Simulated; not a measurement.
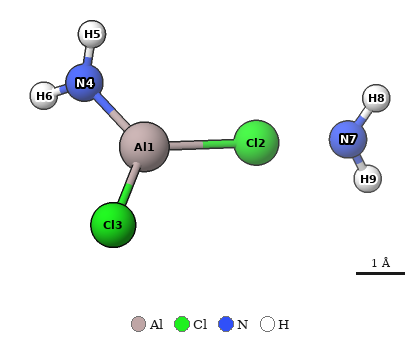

Fig. 1: The structure as given in the input (ball-and-stick view, seen at a tilt; atoms are numbered from 1 in the order of the input). Sticks mark near contacts. Bond lengths as drawn: Al–Cl 2.23 to 2.48 Å, Al–N 1.92 Å and H–N 1.06 Å.

Geometry relaxation, with input and output: AlN₂H₄Cl₂

AlN₂H₄Cl₂, multiplicity 2, computed with UKS PBE0/def2-SVP.

The input holds or restrains some coordinates. It belongs to a series of runs on one base structure; here: pulled along the bonds that form and break, towards end A. Figures and captions count atoms from 1; the log counts them from 0 in places.

What the program printed:
```
The last accepted step is kept in [file] (removed where the run ends without a failure and the disk answers)
Engine: dft, aarch64-unknown-linux-gnu
Functional definition: PBE0
  parameter a = 0.25
  parameter kappa = 0.804
  parameter beta = 0.06672455060314922
  exchange = (1 - a)*pbe_x(kappa = kappa, mu = beta*pi^2/3) + a*exact_x
  correlation = pbe_c(beta = beta)
1054 factors; integrals over basis functions are off by at most 4.1e-4 eV
mean field evaluation 1: about -34648.7104 eV, gradient 4.9e1 eV
mean field evaluation 2: about -34560.2661 eV, gradient 1.1e2 eV
mean field evaluation 4: about -34658.6730 eV, gradient 1.3e1 eV
mean field evaluation 8: about -34659.7515 eV, gradient 5.9e-1 eV
mean field evaluation 16: about -34659.7940 eV, gradient 2.5e0 eV
mean field evaluation 32: about -34659.8775 eV, gradient 2.9e-6 eV
mean field -34659.87752670 eV, -1273.7270057973 hartree, gradient 2.9e-6 eV, S^2 0.754549; 2 other end points of the search recorded, 0 dependent functions left out
the calculation of the forces begins
reference -34659.87756187 eV, -1273.7270070899 hartree; 33, 32 occupied and 69, 70 virtual orbitals, 1054 factors
relax step   1: F+E_penalty+E_count = -34659.87752670 eV  Δ(F+E_penalty+E_count) = +0.000e0 eV  max|allowed force component| = 5.181e0 eV/Å  E_restraint = 13.08750000 eV  max|allowed force component, restraints' pulls added| = 3.968e1 eV/Å  Δτ_max = 0.0000 Å  (129 SCF iters, accepted)
  distance Cl 1 - N 6 = 2.0300 Å
  distance Al 0 - Cl 1 = 2.4800 Å
these checks for a lower state are left out or cut short: starts, cluster_reference, orbital_swaps, neighbouring_geometries, increment
1054 factors; integrals over basis functions are off by at most 4.1e-4 eV
mean field -34661.18540946 eV, -1273.7750696023 hartree, gradient 1.6e-5 eV, S^2 0.754248; 0 other end points of the search recorded, 0 dependent functions left out
[... from here on the field's lines of each further geometry are left out, up to the last ...]
relax step   2: F+E_penalty+E_count = -34661.18540946 eV  Δ(F+E_penalty+E_count) = -1.308e0 eV  max|allowed force component| = 3.902e0 eV/Å  E_restraint = 5.10092674 eV  max|allowed force component, restraints' pulls added| = 2.283e1 eV/Å  Δτ_max = 0.1948 Å  (64 SCF iters, accepted)
relax step   3: F+E_penalty+E_count = -34661.75892161 eV  Δ(F+E_penalty+E_count) = -5.735e-1 eV  max|allowed force component| = 3.074e0 eV/Å  E_restraint = 1.20983993 eV  max|allowed force component, restraints' pulls added| = 6.729e0 eV/Å  Δτ_max = 0.1917 Å  (54 SCF iters, accepted)
relax step   4: F+E_penalty+E_count = -34662.26483493 eV  Δ(F+E_penalty+E_count) = -5.059e-1 eV  max|allowed force component| = 2.738e0 eV/Å  E_restraint = 0.03636172 eV  max|allowed force component, restraints' pulls added| = 1.953e0 eV/Å  Δτ_max = 0.1983 Å  (44 SCF iters, accepted)
relax step   5: F+E_penalty+E_count = -34662.72053400 eV  Δ(F+E_penalty+E_count) = -4.557e-1 eV  max|allowed force component| = 1.613e0 eV/Å  E_restraint = 0.05703026 eV  max|allowed force component, restraints' pulls added| = 1.273e0 eV/Å  Δτ_max = 0.1943 Å  (42 SCF iters, accepted)
relax step   6: F+E_penalty+E_count = -34662.90245737 eV  Δ(F+E_penalty+E_count) = -1.819e-1 eV  max|allowed force component| = 1.522e0 eV/Å  E_restraint = 0.03891506 eV  max|allowed force component, restraints' pulls added| = 6.407e-1 eV/Å  Δτ_max = 0.1996 Å  (36 SCF iters, accepted)
relax step   7: F+E_penalty+E_count = -34662.98403310 eV  Δ(F+E_penalty+E_count) = -8.158e-2 eV  max|allowed force component| = 1.457e0 eV/Å  E_restraint = 0.03497664 eV  max|allowed force component, restraints' pulls added| = 1.096e0 eV/Å  Δτ_max = 0.1949 Å  (35 SCF iters, accepted)
relax step   8: F+E_penalty+E_count = -34663.02374803 eV  Δ(F+E_penalty+E_count) = -3.971e-2 eV  max|allowed force component| = 1.444e0 eV/Å  E_restraint = 0.03325176 eV  max|allowed force component, restraints' pulls added| = 6.655e-1 eV/Å  Δτ_max = 0.0923 Å  (36 SCF iters, accepted)
relax step   9: F+E_penalty+E_count = -34663.01983779 eV  Δ(F+E_penalty+E_count) = +3.910e-3 eV  max|allowed force component| = 1.427e0 eV/Å  E_restraint = 0.02618709 eV  max|allowed force component, restraints' pulls added| = 5.627e-1 eV/Å  Δτ_max = 0.1476 Å  (37 SCF iters, accepted)
relax step  10: F+E_penalty+E_count = -34663.00545720 eV  Δ(F+E_penalty+E_count) = +1.438e-2 eV  max|allowed force component| = 1.503e0 eV/Å  E_restraint = 0.02207485 eV  max|allowed force component, restraints' pulls added| = 1.449e0 eV/Å  Δτ_max = 0.1948 Å  (39 SCF iters, rejected (line search))
relax step  11: F+E_penalty+E_count = -34663.05672059 eV  Δ(F+E_penalty+E_count) = -3.688e-2 eV  max|allowed force component| = 1.432e0 eV/Å  E_restraint = 0.02692843 eV  max|allowed force component, restraints' pulls added| = 2.065e-1 eV/Å  Δτ_max = 0.0972 Å  (36 SCF iters, accepted)
relax step  12: F+E_penalty+E_count = -34663.06817736 eV  Δ(F+E_penalty+E_count) = -1.146e-2 eV  max|allowed force component| = 1.407e0 eV/Å  E_restraint = 0.02901699 eV  max|allowed force component, restraints' pulls added| = 4.972e-2 eV/Å  Δτ_max = 0.1000 Å  (36 SCF iters, accepted)
relax step  13: F+E_penalty+E_count = -34663.05047688 eV  Δ(F+E_penalty+E_count) = +1.770e-2 eV  max|allowed force component| = 1.453e0 eV/Å  E_restraint = 0.02774283 eV  max|allowed force component, restraints' pulls added| = 9.451e-1 eV/Å  Δτ_max = 0.1463 Å  (37 SCF iters, rejected (line search))
relax step  14: F+E_penalty+E_count = -34663.06748720 eV  Δ(F+E_penalty+E_count) = +6.902e-4 eV  max|allowed force component| = 1.427e0 eV/Å  E_restraint = 0.02746913 eV  max|allowed force component, restraints' pulls added| = 1.556e-1 eV/Å  Δτ_max = 0.0471 Å  (36 SCF iters, accepted)
the calculation of the forces begins
reference -34663.06818139 eV, -1273.8442601946 hartree; 33, 32 occupied and 69, 70 virtual orbitals, 1055 factors
relax step  15: F+E_penalty+E_count = -34663.06814923 eV  Δ(F+E_penalty+E_count) = -6.620e-4 eV  max|allowed force component| = 1.428e0 eV/Å  E_restraint = 0.02766050 eV  max|allowed force component, restraints' pulls added| = 3.124e-2 eV/Å  Δτ_max = 0.0363 Å  (36 SCF iters, accepted)
  distance Cl 1 - N 6 = 2.9355 Å
  distance Al 0 - Cl 1 = 2.1874 Å
1055 factors; integrals over basis functions are off by at most 4.4e-4 eV
mean field evaluation 160: about -34663.0681 eV, gradient 4.8e-2 eV
```

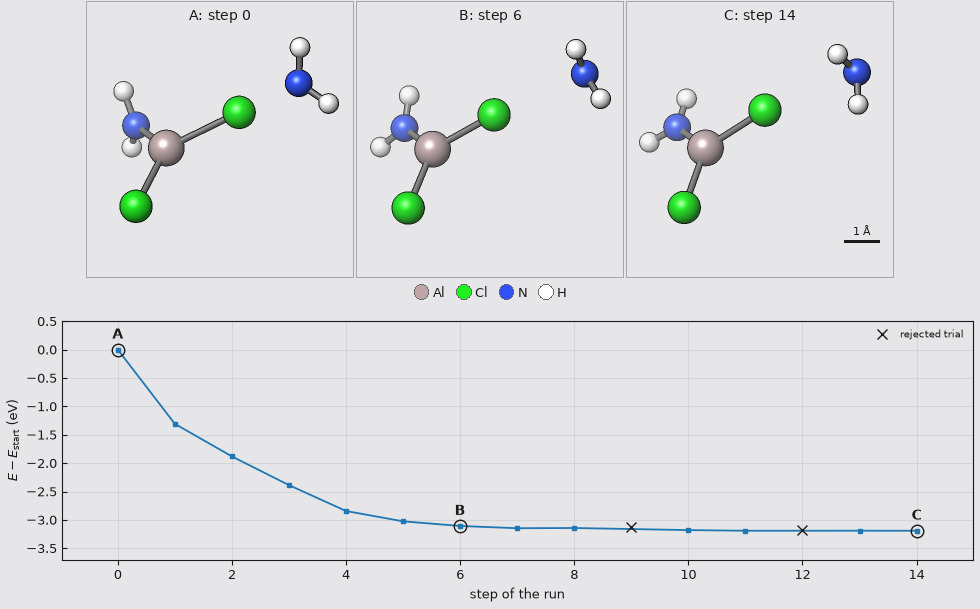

Fig. 2: Frames of the restrained relaxation (ball-and-stick view, seen at a tilt) above the curves, on which the letters mark them (the first geometry is step 0 here and step 1 in the log).

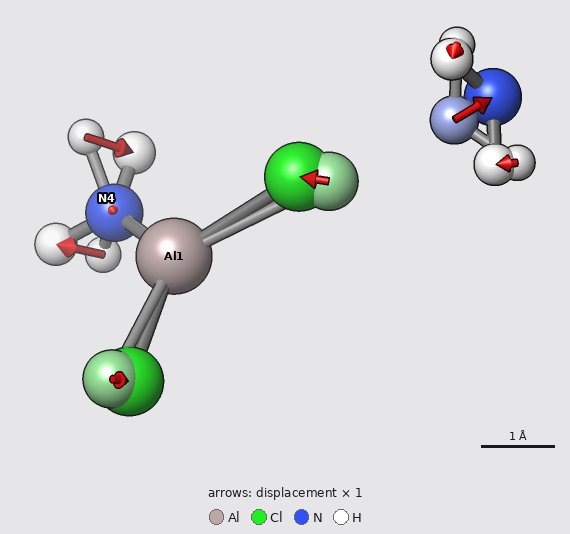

Fig. 3: Start (faint) and end (solid) with the displacements as red arrows, at true length (ball-and-stick view, seen at a tilt). The two geometries are laid on each other by the best rigid fit. The energy falls by 3.191 eV in 14 geometry steps. Largest force component: 5.2 eV/Å at the start, 1.4 eV/Å at the end. The line search rejected the trial steps at points 9, 12 (counted from 0) and went back. The largest move after the best rigid fit is that of H6, 0.84 Å. By element the largest moves are H 0.84 Å, N 0.66 Å, Cl 0.42 Å, Al 0.07 Å. Among the contacts that change: Al1–Cl2 2.480 → 2.187 Å, Al1–N4 1.920 → 1.750 Å, Al1–Cl3 2.230 → 2.088 Å, N4–H5 1.060 → 1.014 Å. Among the angles that change: H8–N7–H9 120.0° → 100.9°, H5–N4–H6 120.0° → 110.9°, Al1–N4–H6 120.0° → 124.9°. (Atoms are counted from 1 in the order of the input.)

```
mean field -34663.06814923 eV, -1273.8442590126 hartree, gradient 2.2e-5 eV, S^2 0.753134; 1 other end points of the search recorded, 0 dependent functions left out
the calculation of the forces begins
reference -34663.06818139 eV, -1273.8442601946 hartree; 33, 32 occupied and 69, 70 virtual orbitals, 1055 factors
Total energy: -34663.06818139 eV, -1273.8442601946 hartree
Atom 0 at    -0.046333     0.025365    -0.037247 Å, force    -0.036023    -0.142356     1.257812 eV/Å
Atom 1 at    -0.098400    -0.223587     2.135325 Å, force     0.041120     0.118905    -1.427544 eV/Å
Atom 2 at     1.795012     0.288522    -0.985970 Å, force     0.005106    -0.000719    -0.001530 eV/Å
Atom 3 at    -1.551080    -0.004095    -0.930656 Å, force     0.008385    -0.001053    -0.001896 eV/Å
Atom 4 at    -2.463785    -0.121171    -0.505358 Å, force    -0.006396     0.000426    -0.001274 eV/Å
Atom 5 at    -1.631556     0.101302    -1.935733 Å, force     0.000938    -0.000223     0.010041 eV/Å
Atom 6 at    -0.364733     0.190766     5.029189 Å, force     0.016313     0.006839     0.155523 eV/Å
Atom 7 at    -0.184284    -0.825924     4.973611 Å, force    -0.006945     0.018779     0.000366 eV/Å
Atom 8 at     0.570260     0.568822     4.801839 Å, force    -0.022497    -0.000600     0.008502 eV/Å
Dipole moment:    -0.130512    -0.180170    -0.527229 e Å
```

Trajectory as extended XYZ (Å, eV, eV/Å), 12 of the 15 frames kept, from step=1 to step=15:
```
9
Properties=species:S:1:pos:R:3:forces:R:3 step=1 energy=-34659.87753
Al    0.0000    0.0000    0.0000   -0.8692  -0.2027  -0.0333
Cl    0.0000    0.0000    2.4800    0.0518  -0.0588  -5.1807
Cl    1.9312    0.0000   -1.1150   -1.2716   0.0976   0.7181
N    -1.6627    0.0000   -0.9600    1.3442   0.0541   0.7011
H    -2.3316   -0.8164   -0.8614    0.8633   1.8295  -0.4110
H    -1.9118    0.8164   -1.5886    0.0354  -1.8263   0.9384
N     0.0000    0.0000    4.5100   -1.3283   0.8583   3.4907
H    -0.4960   -0.7725    5.0400    1.4082   0.9028  -0.1106
H     0.4960    0.7725    5.0400   -0.2338  -1.6547  -0.1126
9
Properties=species:S:1:pos:R:3:forces:R:3 step=2 energy=-34661.18541
Al   -0.0063   -0.0021    0.0052   -0.9244  -0.0242  -0.1047
Cl    0.0003   -0.0006    2.2852    0.1288  -0.0908  -3.9021
Cl    1.9179    0.0011   -1.1074   -1.3412   0.0712   0.8223
N    -1.6505    0.0002   -0.9535    1.3692   0.0158   0.7498
H    -2.3240   -0.8009   -0.8642    0.7261   1.5155  -0.3135
H    -1.9107    0.8011   -1.5808    0.0851  -1.5179   0.7574
N    -0.0150    0.0097    4.6341   -0.3744   0.2370  -0.7086
H    -0.4902   -0.7781    5.0632    0.3841   0.2388   1.3512
H     0.5036    0.7695    5.0632   -0.0534  -0.4455   1.3479
9
Properties=species:S:1:pos:R:3:forces:R:3 step=4 energy=-34662.26484
Al   -0.0269    0.0034   -0.1929   -0.5806  -0.0539   1.3814
Cl    0.0382   -0.0269    1.9942   -0.0355  -0.0748  -1.6571
Cl    1.8141    0.0494   -1.1672    0.1518   0.0917  -0.1606
N    -1.5930   -0.0129   -1.0443   -0.2893  -0.4311   0.2292
H    -2.3574   -0.6818   -0.8036    0.7827   1.0784  -0.3310
H    -1.8637    0.6928   -1.7374   -0.0183  -0.6197   0.2418
N    -0.0576    0.0315    4.8959   -0.8506   0.4389  -2.7381
H    -0.4492   -0.7995    5.3011    0.4160  -0.2103   1.5000
H     0.5206    0.7439    5.2994    0.4238  -0.2190   1.5343
9
Properties=species:S:1:pos:R:3:forces:R:3 step=5 energy=-34662.72053
Al   -0.0395    0.0055   -0.2235    0.1413  -0.0795   1.6134
Cl    0.0465   -0.0739    1.9670   -0.0819  -0.0451  -1.5787
Cl    1.7975    0.0989   -1.2083    0.0845   0.0954  -0.1090
N    -1.5734   -0.0273   -1.0721   -0.9010  -0.4043   0.1709
H    -2.3875   -0.5808   -0.7333    0.7881   0.8364  -0.4004
H    -1.8225    0.6042   -1.8346   -0.0074  -0.4198   0.1430
N    -0.2216    0.1307    4.9276   -0.1937  -0.0088   0.2109
H    -0.3515   -0.8263    5.3626    0.7835   1.1835  -0.0527
H     0.5770    0.6690    5.3594   -0.6133  -1.1578   0.0027
9
Properties=species:S:1:pos:R:3:forces:R:3 step=6 energy=-34662.90246
Al   -0.0652    0.0172   -0.1684    0.1332  -0.0906   1.3576
Cl    0.0106   -0.1106    2.0136   -0.0856  -0.0027  -1.5222
Cl    1.7636    0.1516   -1.1779   -0.0031   0.0856  -0.0218
N    -1.5893    0.0043   -1.0393   -0.0009   0.2869  -0.5626
H    -2.4176   -0.4867   -0.7195   -0.0678   0.2242  -0.0422
H    -1.7358    0.4661   -1.9497    0.0506  -0.5233   0.6407
N    -0.2656    0.1607    4.9456   -0.0399   0.0589   0.2877
H    -0.2808   -0.8108    5.3288    0.3621   0.5328  -0.0673
H     0.6052    0.6083    5.3117   -0.3485  -0.5718  -0.0700
9
Properties=species:S:1:pos:R:3:forces:R:3 step=7 energy=-34662.98403
Al   -0.0556    0.0215   -0.1367   -0.0028  -0.0590   1.2322
Cl   -0.0485   -0.1218    2.0423    0.0139   0.0191  -1.4570
Cl    1.7618    0.2173   -1.1609   -0.0413   0.0352   0.0434
N    -1.5755   -0.0021   -1.0159   -0.3149   0.1177  -0.7229
H    -2.4625   -0.3331   -0.6202    0.4114   0.3256  -0.3256
H    -1.6629    0.2953   -2.0092   -0.0391  -0.4589   1.0962
N    -0.3207    0.1813    4.9579    0.3949  -0.2078   0.4908
H    -0.2278   -0.8165    5.2566   -0.0186   0.4084  -0.1777
H     0.6166    0.5581    5.2309   -0.4036  -0.1802  -0.1796
9
Properties=species:S:1:pos:R:3:forces:R:3 step=9 energy=-34663.01984
Al   -0.0400    0.0453   -0.1086   -0.0551  -0.3891   1.3255
Cl   -0.1085   -0.2470    2.0594    0.0948   0.1829  -1.4267
Cl    1.8052    0.3117   -1.0567   -0.0601   0.0504   0.0156
N    -1.5464   -0.1162   -0.9968   -0.5503   0.2632   0.2854
H    -2.4594   -0.1726   -0.5262    0.5627  -0.0319  -0.2388
H    -1.6782    0.2133   -1.9465    0.0348  -0.1049  -0.0855
N    -0.3374    0.2290    4.9474    0.0203   0.0287   0.2393
H    -0.2593   -0.7878    5.1202   -0.0095   0.0033  -0.0519
H     0.6489    0.5242    5.0529   -0.0376  -0.0027  -0.0630
9
Properties=species:S:1:pos:R:3:forces:R:3 step=10 energy=-34663.00546 accepted=F
Al   -0.0410   -0.0459   -0.0445   -0.1846   0.1216   1.1186
Cl   -0.0890   -0.2184    2.1401    0.0420  -0.0033  -1.5030
Cl    1.7841    0.3381   -0.9965   -0.0621  -0.0881   0.0479
N    -1.5492   -0.0790   -0.9536    0.0056   0.1109   0.0745
H    -2.4668   -0.1508   -0.5191    0.1545  -0.0342  -0.0694
H    -1.6404    0.1905   -1.9314    0.0605  -0.1322   0.1745
N    -0.3744    0.2441    5.0240    1.4350  -0.6105  -0.1050
H    -0.2413   -0.8035    4.9679   -0.2713   0.7797   0.0700
H     0.6432    0.5249    4.8582   -1.1794  -0.1439   0.1920
9
Properties=species:S:1:pos:R:3:forces:R:3 step=11 energy=-34663.05672
Al   -0.0264    0.0237   -0.0816   -0.0660  -0.2002   1.2423
Cl   -0.0538   -0.2548    2.0885    0.0563   0.1413  -1.4315
Cl    1.7956    0.3070   -1.0673   -0.0290   0.0081   0.0259
N    -1.5479   -0.0310   -0.9501   -0.2065   0.0417   0.0481
H    -2.4548   -0.1617   -0.5073    0.1725   0.0077   0.0060
H    -1.6770    0.1543   -1.9385    0.0993  -0.0261  -0.0169
N    -0.3734    0.2223    4.9679    0.0330  -0.0124   0.2060
H    -0.2482   -0.8013    5.0559   -0.0213   0.0338  -0.0370
H     0.6108    0.5414    4.9775   -0.0382   0.0061  -0.0428
9
Properties=species:S:1:pos:R:3:forces:R:3 step=12 energy=-34663.06818
Al   -0.0516    0.0233   -0.0499   -0.0406  -0.1470   1.2928
Cl   -0.0870   -0.2262    2.1218    0.0160   0.1167  -1.4069
Cl    1.7911    0.2893   -0.9897    0.0427   0.0088  -0.0425
N    -1.5566   -0.0072   -0.9430    0.0216  -0.0002   0.0060
H    -2.4675   -0.1347   -0.5172   -0.0165   0.0045  -0.0050
H    -1.6383    0.1105   -1.9466   -0.0044  -0.0058   0.0085
N    -0.3651    0.2000    5.0126    0.0014   0.0171   0.1711
H    -0.1934   -0.8184    4.9756   -0.0177  -0.0173  -0.0072
H     0.5933    0.5633    4.8815   -0.0024   0.0232  -0.0168
9
Properties=species:S:1:pos:R:3:forces:R:3 step=14 energy=-34663.06749
Al   -0.0454    0.0250   -0.0379   -0.0525  -0.1440   1.2590
Cl   -0.1057   -0.2244    2.1345    0.0576   0.1242  -1.4272
Cl    1.7941    0.2892   -0.9901    0.0063  -0.0022   0.0057
N    -1.5508   -0.0055   -0.9301    0.0104  -0.0005  -0.0128
H    -2.4633   -0.1200   -0.5035   -0.0041  -0.0005  -0.0046
H    -1.6312    0.0953   -1.9358   -0.0031   0.0009   0.0172
N    -0.3661    0.1936    5.0284    0.1410  -0.0266   0.1271
H    -0.1871   -0.8226    4.9430   -0.0400   0.0598   0.0147
H     0.5806    0.5695    4.8366   -0.1155  -0.0111   0.0208
9
Properties=species:S:1:pos:R:3:forces:R:3 step=15 energy=-34663.06815
Al   -0.0463    0.0254   -0.0372   -0.0360  -0.1424   1.2578
Cl   -0.0984   -0.2236    2.1353    0.0411   0.1189  -1.4275
Cl    1.7950    0.2885   -0.9860    0.0051  -0.0007  -0.0015
N    -1.5511   -0.0041   -0.9307    0.0084  -0.0011  -0.0019
H    -2.4638   -0.1212   -0.5054   -0.0064   0.0004  -0.0013
H    -1.6316    0.1013   -1.9357    0.0009  -0.0002   0.0100
N    -0.3647    0.1908    5.0292    0.0163   0.0068   0.1555
H    -0.1843   -0.8259    4.9736   -0.0069   0.0188   0.0004
H     0.5703    0.5688    4.8018   -0.0225  -0.0006   0.0085
```

This output came from the following input.

Input file:
```yaml
crystal:
  periodic: [false, false, false]
  atoms:
    - { symbol: Al, position_ang: [0.0, 0.0, 0.0] }
    - { symbol: Cl, position_ang: [0.0, 0.0, 2.48] }
    - { symbol: Cl, position_ang: [1.9312, 0.0, -1.115] }
    - { symbol: "N", position_ang: [-1.6627, 0.0, -0.96] }
    - { symbol: H, position_ang: [-2.3316, -0.8164, -0.8614] }
    - { symbol: H, position_ang: [-1.9118, 0.8164, -1.5886] }
    - { symbol: "N", position_ang: [0.0, 0.0, 4.51] }
    - { symbol: H, position_ang: [-0.496, -0.7725, 5.04] }
    - { symbol: H, position_ang: [0.496, 0.7725, 5.04] }
magnetization:
  spin_polarized: true
  initial_magnetization: 1
basis:
  gaussian: { orbitals: def2-SVP }
hamiltonian:
  xc: pbe0
relax:
  f_tol: 0.15
  max_steps: 25
  restrain:
    - { distance: [1, 6], at: 2.93, k: 30.0 }
    - { distance: [0, 1], at: 2.23, k: 30.0 }
```

Launch command:
```bash
dft run input.yaml --threads 4 --pin off --max-ram 5120MiB --backend cpu --events-out ev --progress --plain --runs-dir out
```

Summary:

- outcome: converged under the restraints of the input
- total energy: −34663.0682 eV
- mean-field energy: −34663.0682 eV
- ⟨S²⟩: 0.753
- largest force (length of the vector) at the end, held atoms and coordinates included: 1.433 eV/Å
- hardware: 4 threads of Arm Neoverse V1, 24 GiB of memory available, shared host
- wall time: 39 s (CPU time 2.5 min)
- peak memory: 0.35 GiB
